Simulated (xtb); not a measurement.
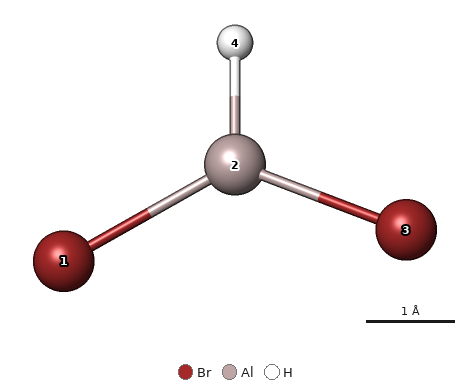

Fig. 1: The input geometry (ball-and-stick view, seen at a tilt; atoms are numbered from 1 in the order of the input). Sticks mark near contacts.

# Run report: AlHBr2, frequency calculation

- system: AlHBr2, SMILES [Br][AlH][Br]
- method: GFN2-xTB (xtb 6.7.1 later snapshot)

The geometry was optimised with GFN2-xTB.

**The input (mol.xyz)**
```
4
start
Br    -2.05131900     0.22318400    -0.69423400
Al     0.07924700     0.09235100    -0.00258300
Br     1.16114700    -1.76225300     0.64916400
H      0.86652500     1.38641800     0.02735300
```

**File .CHRG**
```
0
```

**File .UHF**
```
0
```

**File input.inp**
```
$symmetry
   desy=0.1
$end
```

Machine: 1 thread of Arm Neoverse V1, 24 GiB of memory available, shared host.

Launched with:
```bash
xtb mol.xyz --hess --gfn 2 --input input.inp > out.txt
```

**Log**
```
* xtb version 6.7.1
   ID    Z sym.   atoms
    1   35 Br     1, 3
    2   13 Al     2
    3    1 H      4

           -------------------------------------------------
          |                Calculation Setup                |
           -------------------------------------------------

          program call               : xtb mol.xyz --hess --gfn 2 --input input.inp
          coordinate file            : mol.xyz
          omp threads                :                     1

           -------------------------------------------------
          |                 G F N 2 - x T B                 |
           -------------------------------------------------

      * Hamiltonian:
        H0-scaling (s, p, d)           1.850000    2.230000    2.230000
        zeta-weighting                 0.500000
      * Dispersion:
        s8                             2.700000
        a1                             0.520000
        a2                             5.000000
        s9                             5.000000
      * Repulsion:
        kExp                           1.500000    1.000000
        rExp                           1.000000
      * Coulomb:
        alpha                          2.000000
        third order                    shell-resolved
        anisotropic                    true
        a3                             3.000000
        a5                             4.000000
        cn-shift                       1.200000
        cn-exp                         4.000000
        max-rad                        5.000000

          ...................................................
          :                      SETUP                      :
          :.................................................:
          :  # basis functions                  31          :
          :  # atomic orbitals                  28          :
          :  # shells                           10          :
          :  # electrons                        18          :
          :  max. iterations                   250          :
          :  Hamiltonian                  GFN2-xTB          :
          :  restarted?                      false          :
          :  GBSA solvation                  false          :
          :  PC potential                    false          :
          :  electronic temp.          300.0000000     K    :
          :  accuracy                    1.0000000          :
          :  -> integral cutoff          0.2500000E+02      :
          :  -> integral neglect         0.1000000E-07      :
          :  -> SCF convergence          0.1000000E-05 Eh   :
          :  -> wf. convergence          0.1000000E-03 e    :
          :  Broyden damping             0.4000000          :
          :  net charge                          0          :
          :  unpaired electrons                  0          :
          ...................................................

 iter      E             dE          RMSdq      gap      omega  full diag
   1     -9.8484104 -0.984841E+01  0.246E+01    5.20       0.0  T
   2     -9.9016443 -0.532339E-01  0.171E+01    4.61       1.0  T
   3     -9.8857834  0.158609E-01  0.947E+00    5.00       1.0  T
   4     -9.9147462 -0.289628E-01  0.204E+00    4.85       1.0  T
   5     -9.9160743 -0.132818E-02  0.154E+00    4.99       1.0  T
   6     -9.9162969 -0.222509E-03  0.692E-01    4.95       1.0  T
   7     -9.9162863  0.105302E-04  0.735E-01    5.05       1.0  T
   8     -9.9163614 -0.751145E-04  0.367E-01    4.96       1.0  T
   9     -9.9164932 -0.131745E-03  0.731E-02    5.01       1.0  T
  10     -9.9164903  0.291593E-05  0.632E-02    5.00       1.0  T
  11     -9.9164947 -0.443702E-05  0.301E-02    5.01       1.7  T
  12     -9.9164955 -0.825484E-06  0.193E-02    5.01       2.6  T
  13     -9.9164961 -0.539707E-06  0.432E-03    5.01      11.6  T
  14     -9.9164961 -0.223030E-07  0.155E-03    5.01      32.3  T
  15     -9.9164961 -0.237898E-08  0.576E-04    5.01      86.8  T
  16     -9.9164961 -0.390916E-09  0.366E-05    5.01    1364.7  T

   *** convergence criteria satisfied after 16 iterations ***

         #    Occupation            Energy/Eh            Energy/eV
      -------------------------------------------------------------
         1        2.0000           -0.8613845             -23.4395
       ...           ...                  ...                  ...
         3        2.0000           -0.5488108             -14.9339
         4        2.0000           -0.4661612             -12.6849
         5        2.0000           -0.4640287             -12.6269
         6        2.0000           -0.4632636             -12.6060
         7        2.0000           -0.4576891             -12.4544
         8        2.0000           -0.4566513             -12.4261
         9        2.0000           -0.4553355             -12.3903 (HOMO)
        10                         -0.2713383              -7.3835 (LUMO)
        11                         -0.2283030              -6.2124
        12                         -0.1596308              -4.3438
        13                         -0.1543858              -4.2011
        14                         -0.1468478              -3.9959
       ...                                ...                  ...
        28                          1.7759855              48.3270
      -------------------------------------------------------------
                  HL-Gap            0.1839972 Eh            5.0068 eV
             Fermi-level           -0.3633369 Eh           -9.8869 eV

 SCC (total)                   0 d,  0 h,  0 min,  0.004 sec
 SCC setup                      ...        0 min,  0.000 sec (  1.557%)
 Dispersion                     ...        0 min,  0.000 sec (  0.987%)
 classical contributions        ...        0 min,  0.000 sec (  0.125%)
 integral evaluation            ...        0 min,  0.001 sec ( 14.015%)
 iterations                     ...        0 min,  0.003 sec ( 62.843%)
 molecular gradient             ...        0 min,  0.001 sec ( 18.796%)
 printout                       ...        0 min,  0.000 sec (  1.336%)

         :::::::::::::::::::::::::::::::::::::::::::::::::::::
         ::                     SUMMARY                     ::
         :::::::::::::::::::::::::::::::::::::::::::::::::::::
         :: total energy              -9.883282885386 Eh    ::
         :: gradient norm              0.000007837152 Eh/a0 ::
         :: HOMO-LUMO gap              5.006818487254 eV    ::
         ::.................................................::
         :: SCC energy                -9.916495668250 Eh    ::
         :: -> isotropic ES            0.037650732891 Eh    ::
         :: -> anisotropic ES          0.002014285999 Eh    ::
         :: -> anisotropic XC         -0.015951127267 Eh    ::
         :: -> dispersion             -0.002738205096 Eh    ::
         :: repulsion energy           0.033212782864 Eh    ::
         :: add. restraining           0.000000000000 Eh    ::
         :: total charge              -0.000000000000 e     ::
         :::::::::::::::::::::::::::::::::::::::::::::::::::::

           -------------------------------------------------
          |                Numerical Hessian                |
           -------------------------------------------------
step length          :   0.00500
SCC accuracy         :   0.30000
Hessian scale factor :   1.00000
frozen atoms in %    :   0.00000    0
RMS gradient         :   0.00001
estimated CPU  time      0.00 min

writing file <hessian>, containing the non-mass-weighted Hessian matrix in atomic units (Eₕ/Bohr²).

 projected vibrational frequencies (cm⁻¹)
eigval :       -0.00    -0.00    -0.00     0.00     0.00     0.00
eigval :       84.28   362.06   412.11   548.21   624.01  1939.87
           -------------------------------------------------
          |                Property Printout                |
           -------------------------------------------------

    * Orbital Energies and Occupations

         #    Occupation            Energy/Eh            Energy/eV
      -------------------------------------------------------------
         1        2.0000           -0.8613845             -23.4395
         2        2.0000           -0.8550796             -23.2679
         3        2.0000           -0.5488110             -14.9339
         4        2.0000           -0.4661613             -12.6849
         5        2.0000           -0.4640288             -12.6269
         6        2.0000           -0.4632637             -12.6060
         7        2.0000           -0.4576891             -12.4544
         8        2.0000           -0.4566513             -12.4261
         9        2.0000           -0.4553356             -12.3903 (HOMO)
        10                         -0.2713385              -7.3835 (LUMO)
        11                         -0.2283031              -6.2124
        12                         -0.1596309              -4.3438
        13                         -0.1543860              -4.2011
        14                         -0.1468480              -3.9959
        15                         -0.0914885              -2.4895
        16                         -0.0151954              -0.4135
        17                         -0.0084023              -0.2286
        18                          0.0087278               0.2375
        19                          0.0090189               0.2454
        20                          0.0229939               0.6257
       ...                                ...                  ...
        28                          1.7759854              48.3270
      -------------------------------------------------------------
                  HL-Gap            0.1839971 Eh            5.0068 eV
             Fermi-level           -0.3633370 Eh           -9.8869 eV

     #   Z          covCN         q      C6AA      α(0)
     1  35          0.793    -0.148   188.722    22.148
     2  13          2.473     0.430    95.054    20.101
     3  35          0.793    -0.148   188.722    22.149
     4   1          0.887    -0.134     6.939     4.123

 Mol. C6AA /au·bohr⁶  :       1567.015670
 Mol. C8AA /au·bohr⁸  :     102784.145615
 Mol. α(0) /au        :         68.520481

Wiberg/Mayer (AO) data.
largest (>0.10) Wiberg bond orders for each atom

 ---------------------------------------------------------------------------
     #   Z sym  total        # sym  WBO       # sym  WBO       # sym  WBO
 ---------------------------------------------------------------------------
     1  35      1.453 --     2      1.348
     2  13      3.570 --     1      1.348     3      1.348     4      0.873
     3  35      1.453 --     2      1.348
     4   1      0.982 --     2      0.873
 ---------------------------------------------------------------------------

Topologies differ in total number of bonds
Writing topology from bond orders to xtbtopo.mol

molecular dipole:
                 x           y           z       tot (Debye)
 q only:        0.094       0.154       0.004
   full:        0.469       0.771       0.018       2.294
molecular quadrupole (traceless):
                xx          xy          yy          xz          yz          zz
 q only:       -1.758       1.138      -0.692      -1.742       1.001       2.450
  q+dip:       -5.876       5.637      -0.439      -5.512       3.264       6.315
   full:       -7.295       5.124      -2.472      -7.167       4.137       9.767

           -------------------------------------------------
          |               Frequency Printout                |
           -------------------------------------------------
 projected vibrational frequencies (cm⁻¹)
eigval :       -0.00    -0.00    -0.00     0.00     0.00     0.00
eigval :       84.28   362.06   412.11   548.21   624.01  1939.87
 reduced masses (amu)
    1:     10.91    2:     13.48    3:     32.81    4:     76.06    5:     32.56    6:     13.16
    7:     35.02    8:     21.77    9:      1.25   10:      2.94   11:      1.49   12:      1.04
Molecule has the following symmetry elements: (C2) 2*(sigma)
It seems to be the C2v point group
 IR intensities (km·mol⁻¹)
    1:      2.45    2:      1.61    3:      0.39    4:      0.10    5:      0.36    6:      3.20
    7:     12.53    8:     26.13    9:     84.24   10:     15.54   11:    418.96   12:    189.89
 Raman intensities (Ä⁴*amu⁻¹)
    1:      0.00    2:      0.00    3:      0.00    4:      0.00    5:      0.00    6:      0.00
    7:      0.00    8:      0.00    9:      0.00   10:      0.00   11:      0.00   12:      0.00
 output can be read by thermo (or use thermo option).
 writing <g98.out> molden fake output.
 recommended (thermochemical) frequency scaling factor: 1.0
           -------------------------------------------------
          |             Thermodynamic Functions             |
           -------------------------------------------------

c2v symmetry found (for desy threshold:  0.10E+00) used in thermo

          ...................................................
          :                      SETUP                      :
          :.................................................:
          :  # frequencies                           6      :
          :  # imaginary freq.                       0      :
          :  linear?                             false      :
          :  only rotor calc.                    false      :
          :  symmetry                              c2v      :
          :  rotational number                       2      :
          :  scaling factor                  1.0000000      :
          :  rotor cutoff                   50.0000000 cm⁻¹ :
          :  imag. cutoff                  -20.0000000 cm⁻¹ :
          :.................................................:

    mode    ω/cm⁻¹     T·S(HO)/kcal·mol⁻¹    T·S(FR)/kcal·mol⁻¹   T·S(vib)
   ------------------------------------------------------------------------
       1     84.28    -1.12961 ( 88.98%)    -0.90176 ( 11.02%)    -1.10449
   ------------------------------------------------------------------------

   temp. (K)  partition function   enthalpy   heat capacity  entropy
                                   cal/mol     cal/K/mol   cal/K/mol   J/K/mol
 298.15  VIB   4.75                 1098.049      6.987      6.697
         ROT  0.135E+06              888.727      2.981     26.462
         INT  0.644E+06             1986.777      9.968     33.159
         TR   0.787E+26             1481.212      4.968     41.596
         TOT                        3467.9892    14.9362    74.7551   312.7755

       T/K    H(0)-H(T)+PV         H(T)/Eh          T*S/Eh         G(T)/Eh
   ------------------------------------------------------------------------
    298.15    0.552659E-02    0.145722E-01    0.355186E-01   -0.209464E-01
   ------------------------------------------------------------------------

         :::::::::::::::::::::::::::::::::::::::::::::::::::::
         ::                  THERMODYNAMIC                  ::
         :::::::::::::::::::::::::::::::::::::::::::::::::::::
         :: total free energy          -9.904229299398 Eh   ::
         ::.................................................::
         :: total energy               -9.883282885384 Eh   ::
         :: zero point energy           0.009045571759 Eh   ::
         :: G(RRHO) w/o ZPVE           -0.029991985773 Eh   ::
         :: G(RRHO) contrib.           -0.020946414014 Eh   ::
         :::::::::::::::::::::::::::::::::::::::::::::::::::::

           -------------------------------------------------
          | TOTAL ENERGY               -9.883282885384 Eh   |
          | TOTAL ENTHALPY             -9.868710721100 Eh   |
          | TOTAL FREE ENERGY          -9.904229299398 Eh   |
          | GRADIENT NORM               0.000007849993 Eh/α |
          | HOMO-LUMO GAP               5.006815981758 eV   |
           -------------------------------------------------

------------------------------------------------------------------------
------------------------------------------------------------------------
 total:
 *  cpu-time:     0 d,  0 h,  0 min,  0.078 sec
 * ratio c/w:     1.000 speedup
 SCF:
 *  cpu-time:     0 d,  0 h,  0 min,  0.005 sec
 * ratio c/w:     1.000 speedup
 analytical hessian:
 *  cpu-time:     0 d,  0 h,  0 min,  0.066 sec
 * ratio c/w:     1.000 speedup
```

**File vibspectrum**
```
$vibrational spectrum
#  mode     symmetry     wave number   IR intensity    selection rules
#                         cm**(-1)      (km*mol⁻¹)        IR
     1                      -0.00         0.00000          -
     2                      -0.00         0.00000          -
     3                      -0.00         0.00000          -
     4                       0.00         0.00000          -
     5                       0.00         0.00000          -
     6                       0.00         0.00000          -
     7        a             84.28        12.53476         YES
     8        a            362.06        26.13379         YES
     9        a            412.11        84.23732         YES
    10        a            548.21        15.54022         YES
    11        a            624.01       418.95745         YES
    12        a           1939.87       189.88763         YES
$end
```

**Standard error**
```
normal termination of xtb
```

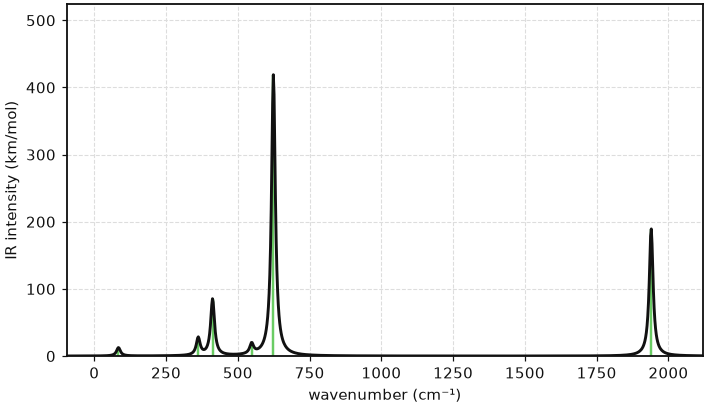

Fig. 2: Harmonic infrared spectrum, unscaled: sticks (degenerate modes added up, dark ones marked on the axis) with a Lorentzian envelope of 16 cm⁻¹ full width, scaled to the tallest stick. 6 modes from 84 to 1940 cm⁻¹, none imaginary. The strongest line is at 624 cm⁻¹ (419 km/mol). All modes, in cm⁻¹ (km/mol): 84 (12.5), 362 (26), 412 (84), 548 (15.5), 624 (419), 1940 (190).

**Key numbers**

| quantity | value |
| --- | --- |
| outcome | converged |
| electrons treated | 18 |
| total energy | −9.883283 hartree |
| dispersion energy | −0.002738 hartree |
| basis functions | 31 |
| HOMO | −12.39 eV |
| LUMO | −7.38 eV |
| zero-point energy | 0.009046 hartree |
| dipole moment | 2.29 D |
| wavenumbers, lowest and highest | 84 and 1940 cm⁻¹ |
| peak memory | 0.068 GiB |

Settings chosen away from the usual ones: method = gfn2-xtb; task = frequencies; x = {"symmetry_threshold": 0.1}; geo = {"prev": "A"}.
